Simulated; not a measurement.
**Run report: CH4BClS, molecular dynamics (part 1 of 3)**

CH4BClS, computed with UKS PBE/STO-3G.

It belongs to a series of runs on one base structure; here: dynamics from the start. Figures and captions count atoms from 1; the log counts them from 0 in places.

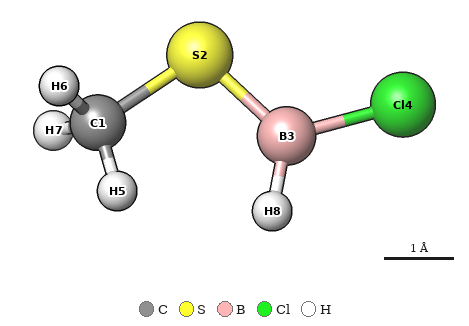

*The structure as given in the input (ball-and-stick view, seen at a tilt; atoms are numbered from 1 in the order of the input).*

Bond lengths as drawn: B–Cl 1.79 Å, B–H 1.18 Å, B–S 1.75 Å, C–H 1.10 to 1.11 Å and C–S 1.85 Å.

**Input file**
```yaml
crystal:
  periodic: [false, false, false]
  atoms:
    - { symbol: C, position_ang: [-0.466526, 1.178107, 0.226177] }
    - { symbol: S, position_ang: [1.040485, 0.335733, -0.426772] }
    - { symbol: B, position_ang: [0.574852, -1.344704, -0.28046] }
    - { symbol: Cl, position_ang: [1.715364, -2.627265, -0.799537] }
    - { symbol: H, position_ang: [-1.196435, 0.447008, 0.616308] }
    - { symbol: H, position_ang: [-0.171528, 1.869005, 1.038423] }
    - { symbol: H, position_ang: [-0.938793, 1.767921, -0.582416] }
    - { symbol: H, position_ang: [-0.465218, -1.682906, 0.152577] }
magnetization:
  spin_polarized: true
basis:
  gaussian: { orbitals: STO-3G }
hamiltonian:
  xc: pbe
md:
  timestep: 1.0
  n_steps: 100
  ensemble: nve
  temperature: 3000.0
  initial_velocities: maxwell_boltzmann
  seed: 973037
```

Machine: 1 thread of Arm Neoverse V1, 24 GiB of memory available, shared host.

Launch command:
```bash
dft run input.yaml --threads 1 --pin off --max-ram 2048MiB --backend cpu --events-out ev --progress --plain --runs-dir out
```

**The program's output**
```
Engine: dft, aarch64-unknown-linux-gnu
Functional definition: PBE
  parameter kappa = 0.804
  parameter beta = 0.06672455060314922
  exchange = pbe_x(kappa = kappa, mu = beta*pi^2/3)
  correlation = pbe_c(beta = beta)
427 factors; integrals over basis functions are off by at most 2.6e-5 eV
mean field evaluation 1: about -24847.3419 eV, gradient 9.1e0 eV
mean field evaluation 2: about -24846.5690 eV, gradient 1.3e1 eV
mean field evaluation 4: about -24848.1011 eV, gradient 7.3e-1 eV
mean field evaluation 8: about -24848.0356 eV, gradient 3.1e-2 eV
mean field -24848.03564681 eV, -913.1484674168 hartree, gradient 5.3e-5 eV, S^2 0.000000; 0 other end points of the search recorded, 0 dependent functions left out
the calculation of the forces begins
reference -24848.03566758 eV, -913.1484681801 hartree; 24, 24 occupied and 8, 8 virtual orbitals, 427 factors
md step     0: t =     0.00 fs  T =  3000.0 K  F+E_penalty+E_count = -24848.03564681 eV  E_kin = 2.326680 eV  conserved = -24845.70896683 eV  (22 SCF iters)
these checks for a lower state are left out or cut short: starts, cluster_reference, orbital_swaps, neighbouring_geometries, increment
427 factors; integrals over basis functions are off by at most 2.5e-5 eV
mean field evaluation 16: about -24847.7848 eV, gradient 4.8e-5 eV
mean field -24847.78478052 eV, -913.1392482507 hartree, gradient 8.3e-5 eV, S^2 0.000000; 0 other end points of the search recorded, 0 dependent functions left out
the calculation of the forces begins
reference -24847.78480108 eV, -913.1392490062 hartree; 24, 24 occupied and 8, 8 virtual orbitals, 427 factors
md step     1: t =     1.00 fs  T =  2707.6 K  F+E_penalty+E_count = -24847.78478052 eV  E_kin = 2.099919 eV  conserved = -24845.68486136 eV  (23 SCF iters)
[... from here on the SCF iterations and repeated set-up lines of each step are left out, up to the last step ...]
md step     2: t =     2.00 fs  T =  2282.5 K  F+E_penalty+E_count = -24847.41722043 eV  E_kin = 1.770252 eV  conserved = -24845.64696860 eV  (22 SCF iters)
md step     3: t =     3.00 fs  T =  2205.2 K  F+E_penalty+E_count = -24847.39108419 eV  E_kin = 1.710267 eV  conserved = -24845.68081764 eV  (26 SCF iters)
md step     4: t =     4.00 fs  T =  2109.4 K  F+E_penalty+E_count = -24847.32473744 eV  E_kin = 1.635950 eV  conserved = -24845.68878745 eV  (26 SCF iters)
md step     5: t =     5.00 fs  T =  1766.6 K  F+E_penalty+E_count = -24847.04338952 eV  E_kin = 1.370072 eV  conserved = -24845.67331755 eV  (26 SCF iters)
md step     6: t =     6.00 fs  T =  1398.1 K  F+E_penalty+E_count = -24846.74451367 eV  E_kin = 1.084290 eV  conserved = -24845.66022405 eV  (27 SCF iters)
md step     7: t =     7.00 fs  T =  1257.0 K  F+E_penalty+E_count = -24846.62959191 eV  E_kin = 0.974912 eV  conserved = -24845.65468034 eV  (25 SCF iters)
md step     8: t =     8.00 fs  T =  1442.6 K  F+E_penalty+E_count = -24846.78020341 eV  E_kin = 1.118791 eV  conserved = -24845.66141269 eV  (25 SCF iters)
md step     9: t =     9.00 fs  T =  1814.4 K  F+E_penalty+E_count = -24847.08816503 eV  E_kin = 1.407172 eV  conserved = -24845.68099333 eV  (25 SCF iters)
md step    10: t =    10.00 fs  T =  2014.7 K  F+E_penalty+E_count = -24847.26387840 eV  E_kin = 1.562543 eV  conserved = -24845.70133561 eV  (24 SCF iters)
md step    11: t =    11.00 fs  T =  1796.4 K  F+E_penalty+E_count = -24847.07325476 eV  E_kin = 1.393252 eV  conserved = -24845.68000300 eV  (23 SCF iters)
md step    12: t =    12.00 fs  T =  1617.0 K  F+E_penalty+E_count = -24846.89512970 eV  E_kin = 1.254073 eV  conserved = -24845.64105662 eV  (24 SCF iters)
md step    13: t =    13.00 fs  T =  1946.6 K  F+E_penalty+E_count = -24847.19579575 eV  E_kin = 1.509693 eV  conserved = -24845.68610256 eV  (24 SCF iters)
md step    14: t =    14.00 fs  T =  2216.0 K  F+E_penalty+E_count = -24847.41995778 eV  E_kin = 1.718621 eV  conserved = -24845.70133713 eV  (27 SCF iters)
md step    15: t =    15.00 fs  T =  2044.3 K  F+E_penalty+E_count = -24847.26650587 eV  E_kin = 1.585483 eV  conserved = -24845.68102240 eV  (26 SCF iters)
md step    16: t =    16.00 fs  T =  1719.7 K  F+E_penalty+E_count = -24846.99486636 eV  E_kin = 1.333702 eV  conserved = -24845.66116450 eV  (27 SCF iters)
md step    17: t =    17.00 fs  T =  1605.5 K  F+E_penalty+E_count = -24846.90275023 eV  E_kin = 1.245155 eV  conserved = -24845.65759480 eV  (24 SCF iters)
md step    18: t =    18.00 fs  T =  1786.8 K  F+E_penalty+E_count = -24847.05322415 eV  E_kin = 1.385750 eV  conserved = -24845.66747408 eV  (27 SCF iters)
md step    19: t =    19.00 fs  T =  2081.5 K  F+E_penalty+E_count = -24847.29631148 eV  E_kin = 1.614360 eV  conserved = -24845.68195127 eV  (27 SCF iters)
md step    20: t =    20.00 fs  T =  2205.8 K  F+E_penalty+E_count = -24847.40491364 eV  E_kin = 1.710722 eV  conserved = -24845.69419168 eV  (26 SCF iters)
md step    21: t =    21.00 fs  T =  1991.6 K  F+E_penalty+E_count = -24847.22497855 eV  E_kin = 1.544638 eV  conserved = -24845.68034062 eV  (25 SCF iters)
md step    22: t =    22.00 fs  T =  1702.6 K  F+E_penalty+E_count = -24846.97525258 eV  E_kin = 1.320444 eV  conserved = -24845.65480894 eV  (23 SCF iters)
md step    23: t =    23.00 fs  T =  1658.5 K  F+E_penalty+E_count = -24846.96361859 eV  E_kin = 1.286253 eV  conserved = -24845.67736546 eV  (23 SCF iters)
md step    24: t =    24.00 fs  T =  1599.1 K  F+E_penalty+E_count = -24846.92888375 eV  E_kin = 1.240220 eV  conserved = -24845.68866398 eV  (27 SCF iters)
md step    25: t =    25.00 fs  T =  1318.0 K  F+E_penalty+E_count = -24846.69431771 eV  E_kin = 1.022193 eV  conserved = -24845.67212448 eV  (27 SCF iters)
md step    26: t =    26.00 fs  T =  1048.4 K  F+E_penalty+E_count = -24846.47228246 eV  E_kin = 0.813114 eV  conserved = -24845.65916804 eV  (27 SCF iters)
md step    27: t =    27.00 fs  T =  1016.3 K  F+E_penalty+E_count = -24846.45117089 eV  E_kin = 0.788179 eV  conserved = -24845.66299186 eV  (27 SCF iters)
md step    28: t =    28.00 fs  T =  1188.6 K  F+E_penalty+E_count = -24846.59233639 eV  E_kin = 0.921803 eV  conserved = -24845.67053354 eV  (28 SCF iters)
md step    29: t =    29.00 fs  T =  1421.6 K  F+E_penalty+E_count = -24846.78147391 eV  E_kin = 1.102510 eV  conserved = -24845.67896352 eV  (26 SCF iters)
md step    30: t =    30.00 fs  T =  1541.2 K  F+E_penalty+E_count = -24846.88611764 eV  E_kin = 1.195312 eV  conserved = -24845.69080536 eV  (28 SCF iters)
md step    31: t =    31.00 fs  T =  1397.1 K  F+E_penalty+E_count = -24846.76719621 eV  E_kin = 1.083561 eV  conserved = -24845.68363557 eV  (27 SCF iters)
md step    32: t =    32.00 fs  T =  1211.9 K  F+E_penalty+E_count = -24846.59166859 eV  E_kin = 0.939922 eV  conserved = -24845.65174632 eV  (27 SCF iters)
md step    33: t =    33.00 fs  T =  1395.8 K  F+E_penalty+E_count = -24846.75779737 eV  E_kin = 1.082521 eV  conserved = -24845.67527672 eV  (27 SCF iters)
md step    34: t =    34.00 fs  T =  1626.8 K  F+E_penalty+E_count = -24846.96446688 eV  E_kin = 1.261678 eV  conserved = -24845.70278851 eV  (27 SCF iters)
md step    35: t =    35.00 fs  T =  1447.4 K  F+E_penalty+E_count = -24846.80573261 eV  E_kin = 1.122519 eV  conserved = -24845.68321372 eV  (27 SCF iters)
md step    36: t =    36.00 fs  T =  1122.2 K  F+E_penalty+E_count = -24846.52524619 eV  E_kin = 0.870302 eV  conserved = -24845.65494411 eV  (25 SCF iters)
md step    37: t =    37.00 fs  T =  1096.9 K  F+E_penalty+E_count = -24846.51170392 eV  E_kin = 0.850695 eV  conserved = -24845.66100892 eV  (27 SCF iters)
md step    38: t =    38.00 fs  T =  1339.1 K  F+E_penalty+E_count = -24846.71255508 eV  E_kin = 1.038535 eV  conserved = -24845.67402054 eV  (27 SCF iters)
md step    39: t =    39.00 fs  T =  1606.4 K  F+E_penalty+E_count = -24846.92527354 eV  E_kin = 1.245870 eV  conserved = -24845.67940360 eV  (27 SCF iters)
md step    40: t =    40.00 fs  T =  1755.1 K  F+E_penalty+E_count = -24847.04488657 eV  E_kin = 1.361215 eV  conserved = -24845.68367120 eV  (27 SCF iters)
md step    41: t =    41.00 fs  T =  1744.9 K  F+E_penalty+E_count = -24847.02718303 eV  E_kin = 1.353272 eV  conserved = -24845.67391112 eV  (27 SCF iters)
md step    42: t =    42.00 fs  T =  1759.4 K  F+E_penalty+E_count = -24847.02483893 eV  E_kin = 1.364490 eV  conserved = -24845.66034933 eV  (27 SCF iters)
md step    43: t =    43.00 fs  T =  1940.3 K  F+E_penalty+E_count = -24847.18760553 eV  E_kin = 1.504840 eV  conserved = -24845.68276541 eV  (26 SCF iters)
md step    44: t =    44.00 fs  T =  1972.6 K  F+E_penalty+E_count = -24847.22707918 eV  E_kin = 1.529904 eV  conserved = -24845.69717502 eV  (26 SCF iters)
md step    45: t =    45.00 fs  T =  1643.2 K  F+E_penalty+E_count = -24846.94964304 eV  E_kin = 1.274364 eV  conserved = -24845.67527866 eV  (27 SCF iters)
md step    46: t =    46.00 fs  T =  1279.1 K  F+E_penalty+E_count = -24846.64887264 eV  E_kin = 0.992013 eV  conserved = -24845.65685957 eV  (27 SCF iters)
md step    47: t =    47.00 fs  T =  1188.1 K  F+E_penalty+E_count = -24846.58713518 eV  E_kin = 0.921429 eV  conserved = -24845.66570635 eV  (26 SCF iters)
md step    48: t =    48.00 fs  T =  1280.5 K  F+E_penalty+E_count = -24846.66650505 eV  E_kin = 0.993102 eV  conserved = -24845.67340259 eV  (26 SCF iters)
md step    49: t =    49.00 fs  T =  1391.2 K  F+E_penalty+E_count = -24846.75656989 eV  E_kin = 1.078971 eV  conserved = -24845.67759927 eV  (26 SCF iters)
md step    50: t =    50.00 fs  T =  1412.8 K  F+E_penalty+E_count = -24846.77921391 eV  E_kin = 1.095721 eV  conserved = -24845.68349284 eV  (27 SCF iters)
md step    51: t =    51.00 fs  T =  1277.2 K  F+E_penalty+E_count = -24846.66789335 eV  E_kin = 0.990576 eV  conserved = -24845.67731699 eV  (27 SCF iters)
md step    52: t =    52.00 fs  T =  1132.5 K  F+E_penalty+E_count = -24846.53925411 eV  E_kin = 0.878332 eV  conserved = -24845.66092222 eV  (24 SCF iters)
md step    53: t =    53.00 fs  T =  1185.1 K  F+E_penalty+E_count = -24846.59604528 eV  E_kin = 0.919091 eV  conserved = -24845.67695456 eV  (24 SCF iters)
md step    54: t =    54.00 fs  T =  1208.0 K  F+E_penalty+E_count = -24846.62979697 eV  E_kin = 0.936853 eV  conserved = -24845.69294383 eV  (24 SCF iters)
md step    55: t =    55.00 fs  T =   991.1 K  F+E_penalty+E_count = -24846.43776370 eV  E_kin = 0.768679 eV  conserved = -24845.66908492 eV  (27 SCF iters)
md step    56: t =    56.00 fs  T =   871.0 K  F+E_penalty+E_count = -24846.33131675 eV  E_kin = 0.675543 eV  conserved = -24845.65577356 eV  (24 SCF iters)
md step    57: t =    57.00 fs  T =  1061.3 K  F+E_penalty+E_count = -24846.49548911 eV  E_kin = 0.823065 eV  conserved = -24845.67242437 eV  (27 SCF iters)
md step    58: t =    58.00 fs  T =  1343.4 K  F+E_penalty+E_count = -24846.71778954 eV  E_kin = 1.041922 eV  conserved = -24845.67586737 eV  (27 SCF iters)
md step    59: t =    59.00 fs  T =  1589.9 K  F+E_penalty+E_count = -24846.90762723 eV  E_kin = 1.233070 eV  conserved = -24845.67455764 eV  (27 SCF iters)
md step    60: t =    60.00 fs  T =  1795.0 K  F+E_penalty+E_count = -24847.06784414 eV  E_kin = 1.392135 eV  conserved = -24845.67570889 eV  (27 SCF iters)
md step    61: t =    61.00 fs  T =  1949.6 K  F+E_penalty+E_count = -24847.18537811 eV  E_kin = 1.512015 eV  conserved = -24845.67336298 eV  (27 SCF iters)
md step    62: t =    62.00 fs  T =  2070.5 K  F+E_penalty+E_count = -24847.28037421 eV  E_kin = 1.605779 eV  conserved = -24845.67459526 eV  (27 SCF iters)
md step    63: t =    63.00 fs  T =  2097.6 K  F+E_penalty+E_count = -24847.31430447 eV  E_kin = 1.626822 eV  conserved = -24845.68748209 eV  (27 SCF iters)
md step    64: t =    64.00 fs  T =  1853.1 K  F+E_penalty+E_count = -24847.12453149 eV  E_kin = 1.437153 eV  conserved = -24845.68737857 eV  (27 SCF iters)
md step    65: t =    65.00 fs  T =  1421.9 K  F+E_penalty+E_count = -24846.76157543 eV  E_kin = 1.102744 eV  conserved = -24845.65883157 eV  (27 SCF iters)
md step    66: t =    66.00 fs  T =  1226.4 K  F+E_penalty+E_count = -24846.61132359 eV  E_kin = 0.951124 eV  conserved = -24845.66019948 eV  (27 SCF iters)
md step    67: t =    67.00 fs  T =  1273.4 K  F+E_penalty+E_count = -24846.66906637 eV  E_kin = 0.987631 eV  conserved = -24845.68143565 eV  (28 SCF iters)
md step    68: t =    68.00 fs  T =  1239.3 K  F+E_penalty+E_count = -24846.63967403 eV  E_kin = 0.961183 eV  conserved = -24845.67849102 eV  (26 SCF iters)
md step    69: t =    69.00 fs  T =  1094.6 K  F+E_penalty+E_count = -24846.51980608 eV  E_kin = 0.848952 eV  conserved = -24845.67085421 eV  (27 SCF iters)
md step    70: t =    70.00 fs  T =   966.0 K  F+E_penalty+E_count = -24846.41638857 eV  E_kin = 0.749192 eV  conserved = -24845.66719682 eV  (27 SCF iters)
md step    71: t =    71.00 fs  T =   954.3 K  F+E_penalty+E_count = -24846.40240097 eV  E_kin = 0.740107 eV  conserved = -24845.66229410 eV  (28 SCF iters)
md step    72: t =    72.00 fs  T =  1135.4 K  F+E_penalty+E_count = -24846.54741381 eV  E_kin = 0.880547 eV  conserved = -24845.66686661 eV  (27 SCF iters)
md step    73: t =    73.00 fs  T =  1390.3 K  F+E_penalty+E_count = -24846.76696475 eV  E_kin = 1.078254 eV  conserved = -24845.68871032 eV  (24 SCF iters)
md step    74: t =    74.00 fs  T =  1383.4 K  F+E_penalty+E_count = -24846.76647875 eV  E_kin = 1.072890 eV  conserved = -24845.69358883 eV  (25 SCF iters)
md step    75: t =    75.00 fs  T =  1139.3 K  F+E_penalty+E_count = -24846.53850677 eV  E_kin = 0.883580 eV  conserved = -24845.65492639 eV  (26 SCF iters)
md step    76: t =    76.00 fs  T =  1208.3 K  F+E_penalty+E_count = -24846.59527608 eV  E_kin = 0.937122 eV  conserved = -24845.65815378 eV  (28 SCF iters)
md step    77: t =    77.00 fs  T =  1579.6 K  F+E_penalty+E_count = -24846.91340039 eV  E_kin = 1.225100 eV  conserved = -24845.68830072 eV  (27 SCF iters)
md step    78: t =    78.00 fs  T =  1789.8 K  F+E_penalty+E_count = -24847.07200778 eV  E_kin = 1.388124 eV  conserved = -24845.68388386 eV  (27 SCF iters)
md step    79: t =    79.00 fs  T =  1802.9 K  F+E_penalty+E_count = -24847.07110576 eV  E_kin = 1.398250 eV  conserved = -24845.67285567 eV  (26 SCF iters)
md step    80: t =    80.00 fs  T =  1804.3 K  F+E_penalty+E_count = -24847.06536773 eV  E_kin = 1.399342 eV  conserved = -24845.66602549 eV  (26 SCF iters)
md step    81: t =    81.00 fs  T =  1929.5 K  F+E_penalty+E_count = -24847.16099494 eV  E_kin = 1.496451 eV  conserved = -24845.66454387 eV  (26 SCF iters)
md step    82: t =    82.00 fs  T =  2183.6 K  F+E_penalty+E_count = -24847.36862291 eV  E_kin = 1.693528 eV  conserved = -24845.67509487 eV  (26 SCF iters)
md step    83: t =    83.00 fs  T =  2359.2 K  F+E_penalty+E_count = -24847.52396733 eV  E_kin = 1.829696 eV  conserved = -24845.69427126 eV  (22 SCF iters)
md step    84: t =    84.00 fs  T =  2147.1 K  F+E_penalty+E_count = -24847.36315646 eV  E_kin = 1.665240 eV  conserved = -24845.69791642 eV  (24 SCF iters)
md step    85: t =    85.00 fs  T =  1606.0 K  F+E_penalty+E_count = -24846.90369536 eV  E_kin = 1.245570 eV  conserved = -24845.65812510 eV  (24 SCF iters)
md step    86: t =    86.00 fs  T =  1353.4 K  F+E_penalty+E_count = -24846.70117301 eV  E_kin = 1.049619 eV  conserved = -24845.65155397 eV  (24 SCF iters)
md step    87: t =    87.00 fs  T =  1502.3 K  F+E_penalty+E_count = -24846.85088046 eV  E_kin = 1.165133 eV  conserved = -24845.68574719 eV  (24 SCF iters)
md step    88: t =    88.00 fs  T =  1551.2 K  F+E_penalty+E_count = -24846.88739384 eV  E_kin = 1.203072 eV  conserved = -24845.68432182 eV  (27 SCF iters)
md step    89: t =    89.00 fs  T =  1405.7 K  F+E_penalty+E_count = -24846.76027189 eV  E_kin = 1.090199 eV  conserved = -24845.67007281 eV  (27 SCF iters)
md step    90: t =    90.00 fs  T =  1304.9 K  F+E_penalty+E_count = -24846.67025317 eV  E_kin = 1.012022 eV  conserved = -24845.65823155 eV  (27 SCF iters)
md step    91: t =    91.00 fs  T =  1469.0 K  F+E_penalty+E_count = -24846.79688172 eV  E_kin = 1.139327 eV  conserved = -24845.65755519 eV  (27 SCF iters)
md step    92: t =    92.00 fs  T =  1897.2 K  F+E_penalty+E_count = -24847.14410573 eV  E_kin = 1.471410 eV  conserved = -24845.67269578 eV  (24 SCF iters)
md step    93: t =    93.00 fs  T =  2312.5 K  F+E_penalty+E_count = -24847.48556200 eV  E_kin = 1.793468 eV  conserved = -24845.69209447 eV  (24 SCF iters)
md step    94: t =    94.00 fs  T =  2382.8 K  F+E_penalty+E_count = -24847.54340087 eV  E_kin = 1.847997 eV  conserved = -24845.69540342 eV  (24 SCF iters)
md step    95: t =    95.00 fs  T =  2136.5 K  F+E_penalty+E_count = -24847.31983625 eV  E_kin = 1.656990 eV  conserved = -24845.66284623 eV  (27 SCF iters)
md step    96: t =    96.00 fs  T =  2056.9 K  F+E_penalty+E_count = -24847.25530834 eV  E_kin = 1.595211 eV  conserved = -24845.66009708 eV  (25 SCF iters)
md step    97: t =    97.00 fs  T =  2192.1 K  F+E_penalty+E_count = -24847.39014721 eV  E_kin = 1.700128 eV  conserved = -24845.69001877 eV  (26 SCF iters)
md step    98: t =    98.00 fs  T =  2122.8 K  F+E_penalty+E_count = -24847.33271396 eV  E_kin = 1.646343 eV  conserved = -24845.68637081 eV  (27 SCF iters)
md step    99: t =    99.00 fs  T =  1827.0 K  F+E_penalty+E_count = -24847.08680734 eV  E_kin = 1.416971 eV  conserved = -24845.66983607 eV  (26 SCF iters)
these checks for a lower state are left out or cut short: starts, cluster_reference, orbital_swaps, neighbouring_geometries, increment
429 factors; integrals over basis functions are off by at most 2.8e-5 eV
mean field -24846.88847041 eV, -913.1063094615 hartree, gradient 2.6e-5 eV, S^2 0.000000; 0 other end points of the search recorded, 0 dependent functions left out
the calculation of the forces begins
reference -24846.88849128 eV, -913.1063102285 hartree; 24, 24 occupied and 8, 8 virtual orbitals, 429 factors
429 factors; integrals over basis functions are off by at most 2.8e-5 eV
mean field evaluation 768: about -24846.8885 eV, gradient 8.7e-6 eV
mean field -24846.88847041 eV, -913.1063094615 hartree, gradient 2.6e-5 eV, S^2 0.000000; 1 other end points of the search recorded, 0 dependent functions left out
the calculation of the forces begins
reference -24846.88849128 eV, -913.1063102285 hartree; 24, 24 occupied and 8, 8 virtual orbitals, 429 factors
md step   100: t =   100.00 fs  T =  1586.4 K  F+E_penalty+E_count = -24846.88847041 eV  E_kin = 1.230369 eV  conserved = -24845.65810145 eV  (24 SCF iters)
```

Timing: the PBE/STO-3G dynamics run behind this (8 atoms in its input) took 3.4 min (wall time) on one thread of Arm Neoverse V1. The machine was shared with other jobs. The program was a development build.
